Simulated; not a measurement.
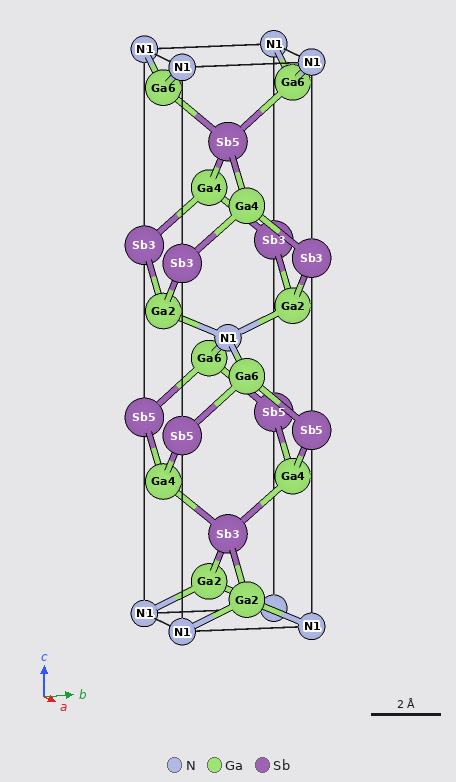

Figure 1. The input geometry (ball-and-stick view of the cell 2 times as large as that of the calculation, set on its symmetry axes, seen slightly off an axis; atoms are numbered from 1 in the order of the input). An atom can appear more than once, as a periodic image. Near neighbours in the periodic cell (some may lie outside the picture): N has 4 Ga at 2.17 Å; Ga has 2 N at 2.17 Å and 2 Sb at 2.60 Å; Sb has 4 Ga at 2.57 to 2.60 Å; Ga has 4 Sb at 2.57 Å.

**Ga₃Sb₂N: single-point calculation**

The run: single-point calculation of Ga₃Sb₂N (I-4m2, 6 atoms in the cell). Method and program: DFT, HSE06, plane waves, PAW (unnamed code).

The structure was built on a prototype by a generator; it need not be a known phase. The run did not end well. The geometry comes from this level: r2SCAN. Figures and captions count atoms from 1; the log counts them from 0 in places.

Input:
```yaml
crystal:
  lattice:
    - [-1.9823673357, 1.9823673357, 8.3796081865]
    - [1.9823673357, -1.9823673357, 8.3796081865]
    - [1.9823673357, 1.9823673357, -8.3796081865]
  atoms:
    - { symbol: "N", position: [0.0, 0.0, 0.0] }
    - { symbol: Ga, position: [0.5521183717, 0.0521183717, 0.5] }
    - { symbol: Sb, position: [0.6524764823, 0.6524764823, 0.0] }
    - { symbol: Ga, position: [0.25, 0.75, 0.5] }
    - { symbol: Sb, position: [0.3475235177, 0.3475235177, 0.0] }
    - { symbol: Ga, position: [0.9478816283, 0.4478816283, 0.5] }
kpoints:
  mp_grid: { grid: [6, 6, 6] }
  band_path:
    path:
      - [0.0, 0.0, 0.0]
      - [0.0, 0.0, 0.5]
      - [0.25, 0.25, 0.25]
      - [0.0, 0.5, 0.0]
      - [0.5, 0.5, -0.5]
      - [0.2639913896, 0.7360086104, -0.2639913896]
      - [-0.2639913896, 0.2639913896, 0.2639913896]
      - [-0.0279827792, 0.0279827792, 0.5]
      - [0.5, 0.5, -0.0279827792]
    npoints: 1
hamiltonian:
  xc: hse06
scf:
  occupations: { method: fermi_dirac, width: 0.02 }
  n_extra_bands: 5
output:
  forces: true
  stress: true
  eigenvalues: true
  write_density: true
  write_potential: true
  elf: true
  volumetric_format: npy
```

Hardware: 4 threads of Intel Xeon @ 2.50GHz (Skylake/Cascade Lake), 189 GiB of memory available, shared host.

Launch command:
```bash
dft run input.yaml --threads 4 --pin off --max-ram 6451MiB --backend cpu --events-out ev --progress --plain --runs-dir out
```

The program's output:
```
Warning: output.stress: scf.convergence.dr2_threshold = 1e-7 eV (the SCF's general default) is looser than the 6e-10 eV advised for a printed stress (1e-10 eV for each atom of the cell: 6). What an SCF threshold leaves in a stress goes as its square root, and in the free energy as the threshold itself, and one threshold admits the most on a small cell: of the crystals measured, under no hybrid functional and no lock of the moments, on runs that ended without the residual-converged pass, on stresses that held no estimate of that error, the worst erred by over 100 MPa in a component at 1e-7 eV an atom and by under 5 at 1e-10. Set scf.convergence.dr2_threshold to 6e-10 eV or tighter. The threshold is an SCF's pass mark: one that does not reach it within its budget of iterations ends unconverged, or closes short of it on a stop that the run arms, and scf.convergence.dr2_threshold's page says what that costs each kind of run
Warning: output.stress: scf.exx.energy_threshold = 1e-6 eV is looser than the 6e-8 eV advised for a stress under a hybrid functional (1e-8 eV for each atom of the cell: 6). Every SCF of the exchange loop can meet its threshold on dr2 while the loop round them stops early: no threshold on dr2 bounds what that leaves in the stress. Set scf.exx.energy_threshold to 6e-8 eV or tighter. The threshold is the loop's pass mark: a loop that does not reach it within its budget of cycles ends unconverged, and scf.exx.energy_threshold's page has the law
basis.fft_grid_basis auto: the FFT boxes are laid along the combinations [[1, -1, 0], [0, 1, 0], [1, 0, 1]] of the cell's own vectors, 5.607, 8.836 and 3.965 Å long. The dense box has 40×60×27 points. Along the cell's own vectors, as sized, it would have 60×60×60, 3.33 times as many. Of the 8 symmetry operations that the crystal satisfies within crystal.symmetry.tolerance (time reversal apart; of a slab, those that keep its plane) the dense box along the cell's own vectors carries 8, and the one as laid loses 7 of those. basis.fft_grid_basis: typed keeps the cell's own vectors: state it where this run's energies or levels are differenced outside the engine with another run's, or held beside a run that keeps those vectors. Those combinations have planes normal to reciprocal vector 3, as the cell's own vectors have. Each planar average written beside output.write_density, output.write_potential has a row for each plane of the box: 27. The volumetric files lie along those combinations, not along the cell's own vectors: a cube or XSF file states them, and fields.json those of NumPy files.
scf.n_extra_bands = 5 over 37 filled bands (N_el = 74.0): the run solves 42 bands
Engine: dft, x86_64-unknown-linux-gnu
Pseudopotentials: kind: paw
Pseudopotential: N, paw, valence charge 5, recommended cutoff 420 eV (normal), N.paw
Pseudopotential: Ga, paw, valence charge 13, recommended cutoff 420 eV (normal), Ga.paw
Pseudopotential: Sb, paw, valence charge 15, recommended cutoff 420 eV (normal), Sb.paw
Functional definition: HSE06
  parameter a = 0.25
  parameter omega = 0.11/bohr
  exchange = pbe_x - a*pbe_x_sr(omega) + a*exact_x_sr(omega)
  correlation = pbe_c
Crystal: 6 atoms, lattice volume = 131.720 Å³
Basis set: ecut = 420 eV, 2593 PW (Γ), FFT grids on a1−a2, a2, a1+a3, exchange–correlation on 80×120×54 points (8 copies of the dense FFT grid, shifted against one another)
Bands: 42, of which v1, the nominal top of the filled ones, is band 37 counted from 1 (36 counted from 0)
Symmetry: 8 space group operations
Space group: I-4m2 (ITA 119), of the structure as read, at distance tolerance 5.1e-5 Å
k-points: 30 of 216 (time reversal used)
Non-local potential: N, projectors of the file, l = 0: 2, l = 1: 2, l = 2: 1
Non-local potential: Ga, projectors of the file, l = 0: 2, l = 1: 2, l = 2: 3, l = 3: 1
Non-local potential: Sb, projectors of the file, l = 0: 2, l = 1: 2, l = 2: 2, l = 3: 2
PAW form: soft (Blöchl's): semilocal exchange-correlation on the pseudo side does not see the compensation charge
PAW frozen core: N, regenerated for the run's functional, and the local potential with it (the file was generated under x = pbe(κ = 0.804, μ = 0.2195149727645171), c = pbe(β = 0.06672455060314922))
PAW frozen core: Ga, regenerated for the run's functional, and the local potential with it (the file was generated under x = pbe(κ = 0.804, μ = 0.2195149727645171), c = pbe(β = 0.06672455060314922))
PAW frozen core: Sb, regenerated for the run's functional, and the local potential with it (the file was generated under x = pbe(κ = 0.804, μ = 0.2195149727645171), c = pbe(β = 0.06672455060314922))
PAW one-centre angular grid: N, 110 points (default); XC on 64 Gauss nodes
PAW one-centre angular grid: Ga, 590 points (default); XC on 64 Gauss nodes
PAW one-centre angular grid: Sb, 590 points (default); XC on 64 Gauss nodes
Initial density: superposition of atomic densities (neutral atoms: chi_scale 0, normalization atom), corrected by the library's trained network
Initial wavefunctions: pseudopotential atomic-orbital guess
Functional: x = pbe(κ = 0.804, μ = 0.2195149727645171), c = pbe(β = 0.06672455060314922), warm-up for x = pbe(κ = 0.804, μ = 0.2195149727645171) + 0.25 (exact − pbe) at short range (hse, ω = 0.20786987370883472 Å⁻¹), c = pbe(β = 0.06672455060314922); HSE06 as pw.x's `hse` composes it (authors' and Libxc's form: `xc: wpbeh`)
SCF iter   1: F=—  HF=-24701.073291 eV  |F-HF|=—  |Δ(HF+E_count)|=         —  Δρ=2.87e-3  dr2=1.11e-2  ethr=1.77e-3  ⟨swp⟩=6.8  Hψ=4980  notcnv=0
preconditioner: auto → none  [insulator: Δε(μ)=0.067 eV  Ē_g=13.288 eV  σ=0.020 eV  W_gap=0.56  n_scr=42 (ndim 8)  ℏωp=23.8 eV  f_vac=0.032  D(μ)=2.13/eV (n_scr^D=12)]
SCF iter   2: F=—  HF=-24701.078263 eV  |F-HF|=—  |Δ(HF+E_count)|=   4.97e-3  Δρ=3.26e-3  dr2=3.42e-2  ethr=1.50e-5  ⟨swp⟩=5.2  Hψ=4160  notcnv=0  defer=13
preconditioner: auto → Kerker (q_TF=auto, 2.478 Å⁻¹)  [metal: Δε(μ)=0.055 eV  Ē_g=13.266 eV  σ=0.020 eV  W_gap=0.48  n_scr=42 (ndim 8)  ℏωp=23.8 eV  f_vac=0.031  D(μ)=2.19/eV (n_scr^D=12)]
SCF iter   3: F=—  HF=-24701.073716 eV  |F-HF|=—  |Δ(HF+E_count)|=   4.55e-3  Δρ=1.05e-3  dr2=1.18e-3  ethr=1.50e-5  ⟨swp⟩=5.1  Hψ=3181  notcnv=0  defer=5
SCF iter   4: F=—  HF=-24701.073865 eV  |F-HF|=—  |Δ(HF+E_count)|=   1.49e-4  Δρ=2.95e-4  dr2=2.04e-4  ethr=1.59e-6  ⟨swp⟩=3.1  Hψ=2909  notcnv=0  defer=1
SCF iter   5: F=—  HF=-24701.073834 eV  |F-HF|=—  |Δ(HF+E_count)|=   3.09e-5  Δρ=1.34e-4  dr2=3.14e-5  ethr=2.75e-7  ⟨swp⟩=4.0  Hψ=3238  notcnv=0  defer=1
SCF iter   6: F=—  HF=-24701.073836 eV  |F-HF|=—  |Δ(HF+E_count)|=   2.28e-6  Δρ=6.09e-5  dr2=6.02e-6  ethr=4.24e-8  ⟨swp⟩=3.5  Hψ=2819  notcnv=0  defer=1
SCF iter   7: F=—  HF=-24701.073840 eV  |F-HF|=—  |Δ(HF+E_count)|=   3.44e-6  Δρ=2.23e-5  dr2=1.25e-6  ethr=8.14e-9  ⟨swp⟩=3.1  Hψ=2701  notcnv=0  defer=1
SCF iter   8: F=—  HF=-24701.073840 eV  |F-HF|=—  |Δ(HF+E_count)|=   6.29e-7  Δρ=1.38e-5  dr2=2.48e-7  ethr=1.69e-9  ⟨swp⟩=4.0  Hψ=3615  notcnv=0  defer=1
SCF iter   9: F=—  HF=-24701.073840 eV  |F-HF|=—  |Δ(HF+E_count)|=   6.90e-8  Δρ=7.43e-6  dr2=6.64e-8  ethr=3.35e-10  ⟨swp⟩=4.0  Hψ=3652  notcnv=0  defer=1
SCF iter  10: F=—  HF=-24701.073840 eV  |F-HF|=—  |Δ(HF+E_count)|=   1.50e-8  Δρ=2.69e-6  dr2=1.09e-8  ethr=8.97e-11  ⟨swp⟩=4.0  Hψ=3182  notcnv=0  defer=1
SCF iter  11: F=—  HF=-24701.073840 eV  |F-HF|=—  |Δ(HF+E_count)|=   6.54e-9  Δρ=9.35e-7  dr2=1.63e-9  ethr=1.48e-11  ⟨swp⟩=3.2  Hψ=2842  notcnv=0  defer=1
SCF iter  12: F=-24701.073840 eV  HF=-24701.073840 eV  |F-HF|=3.64e-12  |Δ(HF+E_count)|=  9.86e-10  Δρ=3.59e-7  dr2=2.43e-10  ethr=2.20e-12  ⟨swp⟩=3.8  Hψ=2987  notcnv=0  defer=1
SCF 1 converged in 12 iterations: F = -24701.073840 eV  dr2 = 2.43e-10
  greatest PAW one-centre occupation: 0.995 electrons in one spin orbital (limit 2), on the Sb atom at site 4 (counted from 0), in its partial waves of l = 2
Initial density: handed on by an earlier stage of this run
Initial wavefunctions: those handed on with the density
Functional: x = pbe(κ = 0.804, μ = 0.2195149727645171) + 0.25 (exact − pbe) at short range (hse, ω = 0.20786987370883472 Å⁻¹), c = pbe(β = 0.06672455060314922); HSE06 as pw.x's `hse` composes it (authors' and Libxc's form: `xc: wpbeh`)
Exchange kernel: α = 0.2500, screened, ω = 0.2079 Å⁻¹, Wigner–Seitz truncation, v(0) = 1046.8135 eV·Å³, q-mesh 6×6×6, nearest image of the exchange supercell L = 23.79 Å, pair-density grid 36×60×20, without the augmentation charges, whose exchange is taken in its separable form by FFT convolution over the k-point mesh (the finest that the files' search goes to), smooth part of the exact exchange by density-matrix convolution
Frozen-core exchange: fock
iter 1 solved again at ethr=9.77e-5 eV; its pass at ethr=1.00e-1 eV (dr2=7.23e-2 eV) is discarded
SCF iter   1: F=—  HF=-24710.881788 eV  |F-HF|=—  |Δ(HF+E_count)|=         —  Δρ=1.40e-2  dr2=1.25e-1  ethr=9.77e-5  ⟨swp⟩=5.0  Hψ=6852  notcnv=0
eigensolver tolerance schedule calibrated: the retry pair's looser diagonalisation under-reported the residual by θ = 0.37 (0.12/decade); ethr = c·dr2/N_el runs at the constant in force after the calibration composes with the one it found (an armed cap, an earlier calibration), c = 6.8e-2
preconditioner: auto → none  [insulator: Δε(μ)=0.068 eV  Ē_g=15.882 eV  σ=0.020 eV  W_gap=0.52  n_scr=42 (ndim 8)  ℏωp=23.8 eV  f_vac=0.032  D(μ)=2.37/eV (n_scr^D=12)]
SCF iter   2: F=—  HF=-24710.839178 eV  |F-HF|=—  |Δ(HF+E_count)|=   4.26e-2  Δρ=3.48e-3  dr2=5.85e-2  ethr=9.77e-5  ⟨swp⟩=4.5  Hψ=4076  notcnv=0
preconditioner: auto → Kerker (q_TF=auto, 2.478 Å⁻¹)  [metal: Δε(μ)=0.050 eV  Ē_g=15.669 eV  σ=0.020 eV  W_gap=0.47  n_scr=42 (ndim 8)  ℏωp=23.8 eV  f_vac=0.032  D(μ)=2.21/eV (n_scr^D=12)]
SCF iter   3: F=—  HF=-24710.833519 eV  |F-HF|=—  |Δ(HF+E_count)|=   5.66e-3  Δρ=2.77e-3  dr2=2.15e-2  ethr=4.30e-5  ⟨swp⟩=3.6  Hψ=2727  notcnv=0
SCF iter   4: F=—  HF=-24710.872852 eV  |F-HF|=—  |Δ(HF+E_count)|=   3.93e-2  Δρ=2.71e-3  dr2=9.40e-3  ethr=1.28e-5  ⟨swp⟩=4.7  Hψ=4143  notcnv=0  defer=1
SCF iter   5: F=—  HF=-24710.870597 eV  |F-HF|=—  |Δ(HF+E_count)|=   2.25e-3  Δρ=5.46e-4  dr2=1.60e-3  ethr=7.51e-6  ⟨swp⟩=3.0  Hψ=2867  notcnv=0
SCF iter   6: F=—  HF=-24710.870543 eV  |F-HF|=—  |Δ(HF+E_count)|=   5.40e-5  Δρ=3.93e-4  dr2=1.22e-3  ethr=6.54e-7  ⟨swp⟩=4.0  Hψ=3521  notcnv=0
SCF iter   7: F=—  HF=-24710.873183 eV  |F-HF|=—  |Δ(HF+E_count)|=   2.64e-3  Δρ=4.27e-4  dr2=7.06e-4  ethr=3.90e-7  ⟨swp⟩=4.4  Hψ=3781  notcnv=0
SCF iter   8: F=—  HF=-24710.873318 eV  |F-HF|=—  |Δ(HF+E_count)|=   1.35e-4  Δρ=3.13e-4  dr2=3.08e-4  ethr=3.90e-7  ⟨swp⟩=4.1  Hψ=3462  notcnv=0
iter 9 solved again at ethr=1.77e-8 eV; its pass at ethr=2.80e-7 eV (dr2=1.94e-5 eV) is discarded
SCF iter   9: F=—  HF=-24710.873198 eV  |F-HF|=—  |Δ(HF+E_count)|=   1.19e-4  Δρ=1.15e-4  dr2=2.25e-5  ethr=1.77e-8  ⟨swp⟩=4.1  Hψ=6099  notcnv=0  defer=2
SCF iter  10: F=-24710.873198 eV  HF=-24710.873201 eV  |F-HF|=2.66e-6  |Δ(HF+E_count)|=   2.46e-6  Δρ=5.45e-5  dr2=5.26e-6  ethr=1.76e-8  ⟨swp⟩=4.0  Hψ=3193  notcnv=0
SCF 2 stopped early in 10 iterations: F = -24710.873198 eV  dr2 = 5.26e-6
  Residual-converged pass: ⟨swp⟩=4.0  Hψ=3770  notcnv=0  max |occ|·‖R‖ = 6.5e-6 eV (tolerance 6.7e-6 eV)  dr2=5.29e-6  dr2_onsite=1.06e-6  max |Δocc| = 1.3e-9
  greatest PAW one-centre occupation: 0.996 electrons in one spin orbital (limit 2), on the Sb atom at site 2 (counted from 0), in its partial waves of l = 2
hybrid outer 1: dexx = +5.352e-2 eV, tail = 1.83e-4 eV
Exchange kernel: α = 0.2500, screened, ω = 0.2079 Å⁻¹, Wigner–Seitz truncation, v(0) = 1046.8135 eV·Å³, q-mesh 6×6×6, nearest image of the exchange supercell L = 23.79 Å, pair-density grid 36×60×20, without the augmentation charges, whose exchange is taken in its separable form by FFT convolution over the k-point mesh (the finest that the files' search goes to), smooth part of the exact exchange by density-matrix convolution
Frozen-core exchange: fock
SCF iter   1: F=—  HF=-24710.872803 eV  |F-HF|=—  |Δ(HF+E_count)|=         —  Δρ=5.27e-5  dr2=6.70e-6  ethr=1.23e-6  ⟨swp⟩=4.1  Hψ=2798  notcnv=0
preconditioner: auto → Kerker (q_TF=auto, 2.478 Å⁻¹)  [metal: Δε(μ)=0.044 eV  Ē_g=15.753 eV  σ=0.020 eV  W_gap=0.41  n_scr=42 (ndim 8)  ℏωp=23.8 eV  f_vac=0.035  D(μ)=1.88/eV (n_scr^D=4)]
SCF iter   2: F=—  HF=-24710.872811 eV  |F-HF|=—  |Δ(HF+E_count)|=   7.85e-6  Δρ=5.14e-5  dr2=6.18e-6  ethr=8.45e-9  ⟨swp⟩=4.4  Hψ=4020  notcnv=0
SCF iter   3: F=—  HF=-24710.872810 eV  |F-HF|=—  |Δ(HF+E_count)|=   1.10e-6  Δρ=3.21e-5  dr2=2.68e-6  ethr=8.26e-9  ⟨swp⟩=2.4  Hψ=2402  notcnv=0  defer=2
SCF iter   4: F=—  HF=-24710.872809 eV  |F-HF|=—  |Δ(HF+E_count)|=   6.27e-7  Δρ=1.19e-5  dr2=4.09e-7  ethr=3.61e-9  ⟨swp⟩=3.3  Hψ=2803  notcnv=0  defer=7
SCF iter   5: F=—  HF=-24710.872809 eV  |F-HF|=—  |Δ(HF+E_count)|=   3.18e-9  Δρ=5.56e-6  dr2=7.32e-8  ethr=5.43e-10  ⟨swp⟩=3.9  Hψ=3114  notcnv=0  defer=7
SCF iter   6: F=—  HF=-24710.872809 eV  |F-HF|=—  |Δ(HF+E_count)|=   2.00e-8  Δρ=3.26e-6  dr2=2.41e-8  ethr=9.75e-11  ⟨swp⟩=4.2  Hψ=3376  notcnv=0  defer=5
SCF iter   7: F=—  HF=-24710.872809 eV  |F-HF|=—  |Δ(HF+E_count)|=   4.92e-9  Δρ=1.35e-6  dr2=4.69e-9  ethr=3.20e-11  ⟨swp⟩=4.3  Hψ=3345  notcnv=0  defer=5
SCF iter   8: F=-24710.872809 eV  HF=-24710.872809 eV  |F-HF|=2.51e-10  |Δ(HF+E_count)|=  4.51e-10  Δρ=6.91e-7  dr2=6.79e-10  ethr=6.22e-12  ⟨swp⟩=3.8  Hψ=3356  notcnv=0  defer=5
SCF 3 converged in 8 iterations: F = -24710.872809 eV  dr2 = 6.79e-10
  Residual-converged pass: ⟨swp⟩=4.0  Hψ=3596  notcnv=0  max |occ|·‖R‖ = 2.6e-7 eV (tolerance 2.7e-7 eV)  dr2=6.98e-10  dr2_onsite=1.36e-10  max |Δocc| = 4.9e-12
  greatest PAW one-centre occupation: 0.996 electrons in one spin orbital (limit 2), on the Sb atom at site 4 (counted from 0), in its partial waves of l = 2
```

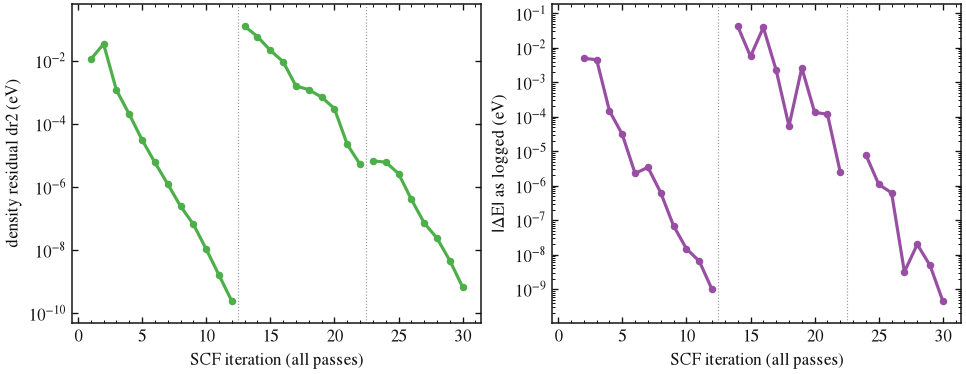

Figure 2. Convergence of the self-consistent field: density residual dr2 and size of the energy change against the SCF iteration. The run starts with a semilocal functional; after that each stretch between dotted lines is one SCF of the hybrid functional between two exact rebuilds of the exchange operator by the outer loop. Early passes are stopped at a loose threshold. The passes take 12, 10 and 8 iterations.

```
hybrid outer 2: dexx = +3.867e-6 eV, tail = 7.85e-8 eV, Δε = 4.92e-3 eV (about 1.36e-4 eV left of the loop's levels), ΔF = 6.73e-3 eV/Å (tail 9.30e-4)
NSCF: frozen V_eff on 9 k-points
```

Outcome:

| quantity | value |
| --- | --- |
| outcome | stopped at the time limit |
| space group (tolerance 0.01 Å) | I-4m2 (119) |
| wall time | 16 min (CPU time 57 min) |
| peak memory | 4.9 GiB |

Diagnosis:

The run was cut off by its time limit, so the output is incomplete. The program warns: the exchange loop's threshold is looser than advised for the stress; the SCF threshold is looser than advised for the printed stress.
